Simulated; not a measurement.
**Molecular dynamics of CH5GeNO (part 1 of 3)**

- system: CH5GeNO
- method: UHF/def2-SVP

It belongs to a series of runs on one base structure; here: dynamics from the highest image of the converged band.

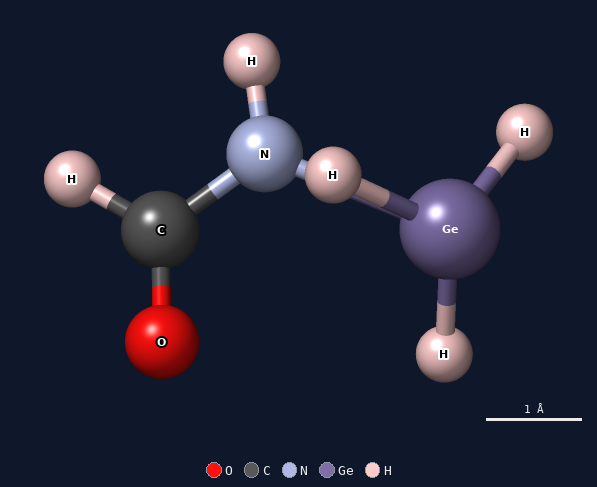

The input geometry (ball-and-stick view, seen at a tilt). Sticks mark near contacts.

Input:
```yaml
crystal:
  periodic: [false, false, false]
  atoms:
    - { symbol: O, position_ang: [0.648683, 0.069297, -1.901999] }
    - { symbol: C, position_ang: [1.040701, 0.521045, -0.877846] }
    - { symbol: "N", position_ang: [0.354701, 0.445045, 0.301577] }
    - { symbol: Ge, position_ang: [-1.417557, -0.708713, 0.504161] }
    - { symbol: H, position_ang: [1.998089, 1.063737, -0.8115] }
    - { symbol: H, position_ang: [0.817988, 0.823975, 1.10807] }
    - { symbol: H, position_ang: [-1.172792, -1.862307, -0.470656] }
    - { symbol: H, position_ang: [-0.998804, 0.835748, 0.197935] }
    - { symbol: H, position_ang: [-1.182707, -1.234127, 1.933157] }
magnetization:
  spin_polarized: true
basis:
  gaussian: { orbitals: def2-SVP }
hamiltonian:
  xc: hf
md:
  timestep: 0.5
  n_steps: 200
  ensemble: nve
  temperature: 100.0
  initial_velocities: maxwell_boltzmann
  seed: 8063
```

Run on 2 threads of Intel Xeon (Granite Rapids), 16 GiB of memory available, shared host.

Run as:
```bash
dft run input.yaml --threads 2 --pin off --max-ram 3072MiB --backend cpu --events-out ev --progress --plain --runs-dir out
```

What the program printed:
```
Engine: dft, x86_64-unknown-linux-gnu
Functional definition: HF
  exchange = exact_x
  correlation = 0
1086 factors; integrals over basis functions are off by at most 3.0e-4 eV
mean field evaluation 1: about -61084.9124 eV, gradient 2.6e1 eV
mean field evaluation 2: about -61084.9141 eV, gradient 2.6e1 eV
mean field evaluation 4: about -61088.1676 eV, gradient 2.5e0 eV
mean field evaluation 8: about -61088.2356 eV, gradient 5.8e-2 eV
mean field evaluation 16: about -61087.3871 eV, gradient 5.1e0 eV
mean field evaluation 32: about -61087.9588 eV, gradient 2.0e0 eV
mean field -61088.23543151 eV, -2244.9512450148 hartree, gradient 5.1e-6 eV, S^2 0.000000; 0 other end points of the search recorded, 0 dependent functions left out
the calculation of the forces begins
reference -61088.23543151 eV, -2244.9512450148 hartree; 29, 29 occupied and 70, 70 virtual orbitals, 1086 factors
md step     0: t =     0.00 fs  T =   100.0 K  F+E_penalty+E_count = -61088.23543151 eV  E_kin = 0.090482 eV  conserved = -61088.14494951 eV  (81 SCF iters)
these checks for a lower state are left out or cut short: starts, cluster_reference, orbital_swaps, neighbouring_geometries, increment
1086 factors; integrals over basis functions are off by at most 3.1e-4 eV
mean field -61088.23294489 eV, -2244.9511536333 hartree, gradient 4.7e-6 eV, S^2 0.000000; 0 other end points of the search recorded, 0 dependent functions left out
the calculation of the forces begins
reference -61088.23294489 eV, -2244.9511536333 hartree; 29, 29 occupied and 70, 70 virtual orbitals, 1086 factors
md step     1: t =     0.50 fs  T =    97.3 K  F+E_penalty+E_count = -61088.23294489 eV  E_kin = 0.088065 eV  conserved = -61088.14487967 eV  (40 SCF iters)
[... from here on the SCF iterations and repeated set-up lines of each step are left out, up to the last step ...]
md step     2: t =     1.00 fs  T =    90.4 K  F+E_penalty+E_count = -61088.22647853 eV  E_kin = 0.081759 eV  conserved = -61088.14471945 eV  (40 SCF iters)
md step     3: t =     1.50 fs  T =    81.8 K  F+E_penalty+E_count = -61088.21850712 eV  E_kin = 0.073980 eV  conserved = -61088.14452719 eV  (40 SCF iters)
md step     4: t =     2.00 fs  T =    74.8 K  F+E_penalty+E_count = -61088.21202526 eV  E_kin = 0.067659 eV  conserved = -61088.14436627 eV  (39 SCF iters)
md step     5: t =     2.50 fs  T =    72.2 K  F+E_penalty+E_count = -61088.20956140 eV  E_kin = 0.065284 eV  conserved = -61088.14427747 eV  (39 SCF iters)
md step     6: t =     3.00 fs  T =    75.5 K  F+E_penalty+E_count = -61088.21253848 eV  E_kin = 0.068276 eV  conserved = -61088.14426207 eV  (38 SCF iters)
md step     7: t =     3.50 fs  T =    85.1 K  F+E_penalty+E_count = -61088.22124183 eV  E_kin = 0.076956 eV  conserved = -61088.14428583 eV  (38 SCF iters)
md step     8: t =     4.00 fs  T =   100.6 K  F+E_penalty+E_count = -61088.23534598 eV  E_kin = 0.091048 eV  conserved = -61088.14429775 eV  (38 SCF iters)
md step     9: t =     4.50 fs  T =   122.1 K  F+E_penalty+E_count = -61088.25471874 eV  E_kin = 0.110468 eV  conserved = -61088.14425045 eV  (37 SCF iters)
md step    10: t =     5.00 fs  T =   150.4 K  F+E_penalty+E_count = -61088.28019143 eV  E_kin = 0.136080 eV  conserved = -61088.14411143 eV  (37 SCF iters)
md step    11: t =     5.50 fs  T =   188.1 K  F+E_penalty+E_count = -61088.31410353 eV  E_kin = 0.170233 eV  conserved = -61088.14387099 eV  (35 SCF iters)
md step    12: t =     6.00 fs  T =   239.8 K  F+E_penalty+E_count = -61088.36049461 eV  E_kin = 0.216937 eV  conserved = -61088.14355715 eV  (35 SCF iters)
md step    13: t =     6.50 fs  T =   311.1 K  F+E_penalty+E_count = -61088.42471565 eV  E_kin = 0.281446 eV  conserved = -61088.14326930 eV  (34 SCF iters)
md step    14: t =     7.00 fs  T =   407.5 K  F+E_penalty+E_count = -61088.51198335 eV  E_kin = 0.368756 eV  conserved = -61088.14322723 eV  (32 SCF iters)
md step    15: t =     7.50 fs  T =   531.0 K  F+E_penalty+E_count = -61088.62421830 eV  E_kin = 0.480415 eV  conserved = -61088.14380313 eV  (35 SCF iters)
md step    16: t =     8.00 fs  T =   673.5 K  F+E_penalty+E_count = -61088.75482994 eV  E_kin = 0.609382 eV  conserved = -61088.14544770 eV  (34 SCF iters)
md step    17: t =     8.50 fs  T =   811.7 K  F+E_penalty+E_count = -61088.88279606 eV  E_kin = 0.734464 eV  conserved = -61088.14833157 eV  (34 SCF iters)
md step    18: t =     9.00 fs  T =   906.3 K  F+E_penalty+E_count = -61088.97160753 eV  E_kin = 0.820071 eV  conserved = -61088.15153626 eV  (34 SCF iters)
md step    19: t =     9.50 fs  T =   919.8 K  F+E_penalty+E_count = -61088.98451503 eV  E_kin = 0.832223 eV  conserved = -61088.15229179 eV  (34 SCF iters)
md step    20: t =    10.00 fs  T =   858.2 K  F+E_penalty+E_count = -61088.92408450 eV  E_kin = 0.776472 eV  conserved = -61088.14761253 eV  (34 SCF iters)
md step    21: t =    10.50 fs  T =   804.1 K  F+E_penalty+E_count = -61088.86762964 eV  E_kin = 0.727525 eV  conserved = -61088.14010445 eV  (34 SCF iters)
md step    22: t =    11.00 fs  T =   866.1 K  F+E_penalty+E_count = -61088.92253064 eV  E_kin = 0.783690 eV  conserved = -61088.13884030 eV  (34 SCF iters)
md step    23: t =    11.50 fs  T =  1060.0 K  F+E_penalty+E_count = -61089.10520446 eV  E_kin = 0.959099 eV  conserved = -61088.14610515 eV  (33 SCF iters)
md step    24: t =    12.00 fs  T =  1281.7 K  F+E_penalty+E_count = -61089.31297642 eV  E_kin = 1.159671 eV  conserved = -61088.15330584 eV  (34 SCF iters)
md step    25: t =    12.50 fs  T =  1417.0 K  F+E_penalty+E_count = -61089.43696947 eV  E_kin = 1.282159 eV  conserved = -61088.15481053 eV  (34 SCF iters)
md step    26: t =    13.00 fs  T =  1429.2 K  F+E_penalty+E_count = -61089.44541086 eV  E_kin = 1.293162 eV  conserved = -61088.15224884 eV  (34 SCF iters)
md step    27: t =    13.50 fs  T =  1348.4 K  F+E_penalty+E_count = -61089.36886779 eV  E_kin = 1.220091 eV  conserved = -61088.14877707 eV  (34 SCF iters)
md step    28: t =    14.00 fs  T =  1227.1 K  F+E_penalty+E_count = -61089.25629456 eV  E_kin = 1.110293 eV  conserved = -61088.14600150 eV  (34 SCF iters)
md step    29: t =    14.50 fs  T =  1110.8 K  F+E_penalty+E_count = -61089.14935310 eV  E_kin = 1.005114 eV  conserved = -61088.14423878 eV  (34 SCF iters)
md step    30: t =    15.00 fs  T =  1030.4 K  F+E_penalty+E_count = -61089.07565719 eV  E_kin = 0.932342 eV  conserved = -61088.14331478 eV  (36 SCF iters)
md step    31: t =    15.50 fs  T =  1002.7 K  F+E_penalty+E_count = -61089.05025004 eV  E_kin = 0.907259 eV  conserved = -61088.14299082 eV  (36 SCF iters)
md step    32: t =    16.00 fs  T =  1034.0 K  F+E_penalty+E_count = -61089.07870287 eV  E_kin = 0.935592 eV  conserved = -61088.14311082 eV  (34 SCF iters)
md step    33: t =    16.50 fs  T =  1122.4 K  F+E_penalty+E_count = -61089.15926340 eV  E_kin = 1.015609 eV  conserved = -61088.14365427 eV  (34 SCF iters)
md step    34: t =    17.00 fs  T =  1258.2 K  F+E_penalty+E_count = -61089.28315462 eV  E_kin = 1.138401 eV  conserved = -61088.14475369 eV  (36 SCF iters)
md step    35: t =    17.50 fs  T =  1421.4 K  F+E_penalty+E_count = -61089.43276331 eV  E_kin = 1.286093 eV  conserved = -61088.14667005 eV  (34 SCF iters)
md step    36: t =    18.00 fs  T =  1579.0 K  F+E_penalty+E_count = -61089.57830941 eV  E_kin = 1.428689 eV  conserved = -61088.14962084 eV  (35 SCF iters)
md step    37: t =    18.50 fs  T =  1682.9 K  F+E_penalty+E_count = -61089.67601462 eV  E_kin = 1.522761 eV  conserved = -61088.15325343 eV  (35 SCF iters)
md step    38: t =    19.00 fs  T =  1680.2 K  F+E_penalty+E_count = -61089.67594343 eV  E_kin = 1.520253 eV  conserved = -61088.15569011 eV  (34 SCF iters)
md step    39: t =    19.50 fs  T =  1546.1 K  F+E_penalty+E_count = -61089.55225697 eV  E_kin = 1.398952 eV  conserved = -61088.15330530 eV  (34 SCF iters)
md step    40: t =    20.00 fs  T =  1336.0 K  F+E_penalty+E_count = -61089.35345055 eV  E_kin = 1.208834 eV  conserved = -61088.14461657 eV  (35 SCF iters)
md step    41: t =    20.50 fs  T =  1188.9 K  F+E_penalty+E_count = -61089.21264628 eV  E_kin = 1.075766 eV  conserved = -61088.13687978 eV  (36 SCF iters)
md step    42: t =    21.00 fs  T =  1216.1 K  F+E_penalty+E_count = -61089.24008745 eV  E_kin = 1.100385 eV  conserved = -61088.13970226 eV  (36 SCF iters)
md step    43: t =    21.50 fs  T =  1378.4 K  F+E_penalty+E_count = -61089.39632477 eV  E_kin = 1.247183 eV  conserved = -61088.14914199 eV  (36 SCF iters)
md step    44: t =    22.00 fs  T =  1534.1 K  F+E_penalty+E_count = -61089.54281896 eV  E_kin = 1.388060 eV  conserved = -61088.15475873 eV  (75 SCF iters)
md step    45: t =    22.50 fs  T =  1582.0 K  F+E_penalty+E_count = -61089.58559631 eV  E_kin = 1.431412 eV  conserved = -61088.15418469 eV  (36 SCF iters)
md step    46: t =    23.00 fs  T =  1513.5 K  F+E_penalty+E_count = -61089.52020674 eV  E_kin = 1.369461 eV  conserved = -61088.15074543 eV  (36 SCF iters)
md step    47: t =    23.50 fs  T =  1374.3 K  F+E_penalty+E_count = -61089.39079979 eV  E_kin = 1.243529 eV  conserved = -61088.14727091 eV  (36 SCF iters)
md step    48: t =    24.00 fs  T =  1218.9 K  F+E_penalty+E_count = -61089.24761446 eV  E_kin = 1.102844 eV  conserved = -61088.14477074 eV  (36 SCF iters)
md step    49: t =    24.50 fs  T =  1089.4 K  F+E_penalty+E_count = -61089.12894903 eV  E_kin = 0.985671 eV  conserved = -61088.14327789 eV  (36 SCF iters)
md step    50: t =    25.00 fs  T =  1012.4 K  F+E_penalty+E_count = -61089.05856878 eV  E_kin = 0.915999 eV  conserved = -61088.14256999 eV  (35 SCF iters)
md step    51: t =    25.50 fs  T =  1000.8 K  F+E_penalty+E_count = -61089.04803519 eV  E_kin = 0.905565 eV  conserved = -61088.14247069 eV  (35 SCF iters)
md step    52: t =    26.00 fs  T =  1056.6 K  F+E_penalty+E_count = -61089.09897880 eV  E_kin = 0.956038 eV  conserved = -61088.14294043 eV  (35 SCF iters)
md step    53: t =    26.50 fs  T =  1171.0 K  F+E_penalty+E_count = -61089.20363199 eV  E_kin = 1.059528 eV  conserved = -61088.14410429 eV  (35 SCF iters)
md step    54: t =    27.00 fs  T =  1322.9 K  F+E_penalty+E_count = -61089.34317753 eV  E_kin = 1.196948 eV  conserved = -61088.14623003 eV  (36 SCF iters)
md step    55: t =    27.50 fs  T =  1475.4 K  F+E_penalty+E_count = -61089.48447761 eV  E_kin = 1.334934 eV  conserved = -61088.14954367 eV  (36 SCF iters)
md step    56: t =    28.00 fs  T =  1574.8 K  F+E_penalty+E_count = -61089.57851010 eV  E_kin = 1.424901 eV  conserved = -61088.15360953 eV  (36 SCF iters)
md step    57: t =    28.50 fs  T =  1562.7 K  F+E_penalty+E_count = -61089.57017894 eV  E_kin = 1.414006 eV  conserved = -61088.15617305 eV  (36 SCF iters)
md step    58: t =    29.00 fs  T =  1416.4 K  F+E_penalty+E_count = -61089.43467021 eV  E_kin = 1.281631 eV  conserved = -61088.15303950 eV  (36 SCF iters)
md step    59: t =    29.50 fs  T =  1206.2 K  F+E_penalty+E_count = -61089.23460752 eV  E_kin = 1.091380 eV  conserved = -61088.14322774 eV  (36 SCF iters)
md step    60: t =    30.00 fs  T =  1087.5 K  F+E_penalty+E_count = -61089.12016204 eV  E_kin = 0.983967 eV  conserved = -61088.13619489 eV  (36 SCF iters)
md step    61: t =    30.50 fs  T =  1160.4 K  F+E_penalty+E_count = -61089.19140952 eV  E_kin = 1.049962 eV  conserved = -61088.14144705 eV  (36 SCF iters)
md step    62: t =    31.00 fs  T =  1350.5 K  F+E_penalty+E_count = -61089.37374607 eV  E_kin = 1.221928 eV  conserved = -61088.15181811 eV  (36 SCF iters)
md step    63: t =    31.50 fs  T =  1497.0 K  F+E_penalty+E_count = -61089.51089953 eV  E_kin = 1.354531 eV  conserved = -61088.15636887 eV  (36 SCF iters)
md step    64: t =    32.00 fs  T =  1508.9 K  F+E_penalty+E_count = -61089.51978289 eV  E_kin = 1.365290 eV  conserved = -61088.15449255 eV  (35 SCF iters)
md step    65: t =    32.50 fs  T =  1396.2 K  F+E_penalty+E_count = -61089.41365721 eV  E_kin = 1.263310 eV  conserved = -61088.15034684 eV  (36 SCF iters)
md step    66: t =    33.00 fs  T =  1216.8 K  F+E_penalty+E_count = -61089.24765143 eV  E_kin = 1.101018 eV  conserved = -61088.14663380 eV  (37 SCF iters)
md step    67: t =    33.50 fs  T =  1030.3 K  F+E_penalty+E_count = -61089.07634788 eV  E_kin = 0.932257 eV  conserved = -61088.14409071 eV  (38 SCF iters)
md step    68: t =    34.00 fs  T =   880.3 K  F+E_penalty+E_count = -61088.93915392 eV  E_kin = 0.796531 eV  conserved = -61088.14262256 eV  (39 SCF iters)
md step    69: t =    34.50 fs  T =   793.0 K  F+E_penalty+E_count = -61088.85957424 eV  E_kin = 0.717567 eV  conserved = -61088.14200706 eV  (40 SCF iters)
md step    70: t =    35.00 fs  T =   779.6 K  F+E_penalty+E_count = -61088.84757537 eV  E_kin = 0.705426 eV  conserved = -61088.14214983 eV  (40 SCF iters)
md step    71: t =    35.50 fs  T =   837.3 K  F+E_penalty+E_count = -61088.90071940 eV  E_kin = 0.757587 eV  conserved = -61088.14313219 eV  (41 SCF iters)
md step    72: t =    36.00 fs  T =   948.1 K  F+E_penalty+E_count = -61089.00306343 eV  E_kin = 0.857879 eV  conserved = -61088.14518438 eV  (41 SCF iters)
md step    73: t =    36.50 fs  T =  1076.3 K  F+E_penalty+E_count = -61089.12238611 eV  E_kin = 0.973870 eV  conserved = -61088.14851603 eV  (41 SCF iters)
md step    74: t =    37.00 fs  T =  1167.1 K  F+E_penalty+E_count = -61089.20875512 eV  E_kin = 1.055977 eV  conserved = -61088.15277861 eV  (43 SCF iters)
md step    75: t =    37.50 fs  T =  1157.1 K  F+E_penalty+E_count = -61089.20296874 eV  E_kin = 1.046989 eV  conserved = -61088.15597953 eV  (43 SCF iters)
md step    76: t =    38.00 fs  T =  1012.0 K  F+E_penalty+E_count = -61089.06962978 eV  E_kin = 0.915641 eV  conserved = -61088.15398839 eV  (43 SCF iters)
md step    77: t =    38.50 fs  T =   785.4 K  F+E_penalty+E_count = -61088.85529559 eV  E_kin = 0.710621 eV  conserved = -61088.14467421 eV  (44 SCF iters)
md step    78: t =    39.00 fs  T =   629.6 K  F+E_penalty+E_count = -61088.70570001 eV  E_kin = 0.569695 eV  conserved = -61088.13600516 eV  (44 SCF iters)
md step    79: t =    39.50 fs  T =   669.8 K  F+E_penalty+E_count = -61088.74533159 eV  E_kin = 0.606093 eV  conserved = -61088.13923819 eV  (44 SCF iters)
md step    80: t =    40.00 fs  T =   861.1 K  F+E_penalty+E_count = -61088.92879053 eV  E_kin = 0.779100 eV  conserved = -61088.14969010 eV  (198 SCF iters)
md step    81: t =    40.50 fs  T =  1044.9 K  F+E_penalty+E_count = -61089.10094610 eV  E_kin = 0.945483 eV  conserved = -61088.15546262 eV  (196 SCF iters)
md step    82: t =    41.00 fs  T =  1113.6 K  F+E_penalty+E_count = -61089.16198002 eV  E_kin = 1.007568 eV  conserved = -61088.15441239 eV  (99 SCF iters)
md step    83: t =    41.50 fs  T =  1062.2 K  F+E_penalty+E_count = -61089.11172328 eV  E_kin = 0.961130 eV  conserved = -61088.15059309 eV  (68 SCF iters)
md step    84: t =    42.00 fs  T =   941.5 K  F+E_penalty+E_count = -61088.99887973 eV  E_kin = 0.851878 eV  conserved = -61088.14700222 eV  (86 SCF iters)
md step    85: t =    42.50 fs  T =   807.5 K  F+E_penalty+E_count = -61088.87517277 eV  E_kin = 0.730672 eV  conserved = -61088.14450065 eV  (55 SCF iters)
md step    86: t =    43.00 fs  T =   702.8 K  F+E_penalty+E_count = -61088.77889020 eV  E_kin = 0.635902 eV  conserved = -61088.14298833 eV  (52 SCF iters)
md step    87: t =    43.50 fs  T =   654.1 K  F+E_penalty+E_count = -61088.73407422 eV  E_kin = 0.591849 eV  conserved = -61088.14222555 eV  (79 SCF iters)
md step    88: t =    44.00 fs  T =   675.2 K  F+E_penalty+E_count = -61088.75307833 eV  E_kin = 0.610968 eV  conserved = -61088.14211010 eV  (84 SCF iters)
md step    89: t =    44.50 fs  T =   768.1 K  F+E_penalty+E_count = -61088.83771782 eV  E_kin = 0.695002 eV  conserved = -61088.14271630 eV  (63 SCF iters)
md step    90: t =    45.00 fs  T =   921.6 K  F+E_penalty+E_count = -61088.97810937 eV  E_kin = 0.833844 eV  conserved = -61088.14426495 eV  (52 SCF iters)
md step    91: t =    45.50 fs  T =  1108.2 K  F+E_penalty+E_count = -61089.14970184 eV  E_kin = 1.002682 eV  conserved = -61088.14701982 eV  (86 SCF iters)
md step    92: t =    46.00 fs  T =  1281.4 K  F+E_penalty+E_count = -61089.31039920 eV  E_kin = 1.159437 eV  conserved = -61088.15096174 eV  (70 SCF iters)
md step    93: t =    46.50 fs  T =  1379.5 K  F+E_penalty+E_count = -61089.40320181 eV  E_kin = 1.248193 eV  conserved = -61088.15500908 eV  (92 SCF iters)
md step    94: t =    47.00 fs  T =  1348.0 K  F+E_penalty+E_count = -61089.37581201 eV  E_kin = 1.219720 eV  conserved = -61088.15609213 eV  (103 SCF iters)
md step    95: t =    47.50 fs  T =  1189.9 K  F+E_penalty+E_count = -61089.22722738 eV  E_kin = 1.076678 eV  conserved = -61088.15054908 eV  (121 SCF iters)
md step    96: t =    48.00 fs  T =  1008.9 K  F+E_penalty+E_count = -61089.05354330 eV  E_kin = 0.912875 eV  conserved = -61088.14066857 eV  (41 SCF iters)
md step    97: t =    48.50 fs  T =   956.1 K  F+E_penalty+E_count = -61089.00248374 eV  E_kin = 0.865122 eV  conserved = -61088.13736165 eV  (41 SCF iters)
md step    98: t =    49.00 fs  T =  1079.7 K  F+E_penalty+E_count = -61089.12164474 eV  E_kin = 0.976894 eV  conserved = -61088.14475066 eV  (41 SCF iters)
md step    99: t =    49.50 fs  T =  1272.1 K  F+E_penalty+E_count = -61089.30406282 eV  E_kin = 1.151001 eV  conserved = -61088.15306216 eV  (40 SCF iters)
md step   100: t =    50.00 fs  T =  1395.9 K  F+E_penalty+E_count = -61089.41816768 eV  E_kin = 1.262994 eV  conserved = -61088.15517388 eV  (39 SCF iters)
md step   101: t =    50.50 fs  T =  1396.1 K  F+E_penalty+E_count = -61089.41594430 eV  E_kin = 1.263232 eV  conserved = -61088.15271258 eV  (40 SCF iters)
md step   102: t =    51.00 fs  T =  1295.8 K  F+E_penalty+E_count = -61089.32162197 eV  E_kin = 1.172430 eV  conserved = -61088.14919185 eV  (39 SCF iters)
md step   103: t =    51.50 fs  T =  1145.3 K  F+E_penalty+E_count = -61089.18262948 eV  E_kin = 1.036319 eV  conserved = -61088.14631001 eV  (40 SCF iters)
md step   104: t =    52.00 fs  T =   991.5 K  F+E_penalty+E_count = -61089.04143796 eV  E_kin = 0.897099 eV  conserved = -61088.14433868 eV  (40 SCF iters)
md step   105: t =    52.50 fs  T =   868.2 K  F+E_penalty+E_count = -61088.92862340 eV  E_kin = 0.785526 eV  conserved = -61088.14309695 eV  (40 SCF iters)
md step   106: t =    53.00 fs  T =   797.5 K  F+E_penalty+E_count = -61088.86402870 eV  E_kin = 0.721611 eV  conserved = -61088.14241798 eV  (40 SCF iters)
md step   107: t =    53.50 fs  T =   791.7 K  F+E_penalty+E_count = -61088.85857809 eV  E_kin = 0.716307 eV  conserved = -61088.14227067 eV  (40 SCF iters)
```

Time and hardware: the run behind this (9 atoms in its input) took 5.4 min of wall time on 2 threads of Intel Xeon 6975P-C (Granite Rapids). The machine was shared, so the time is rough. The program was a development build.
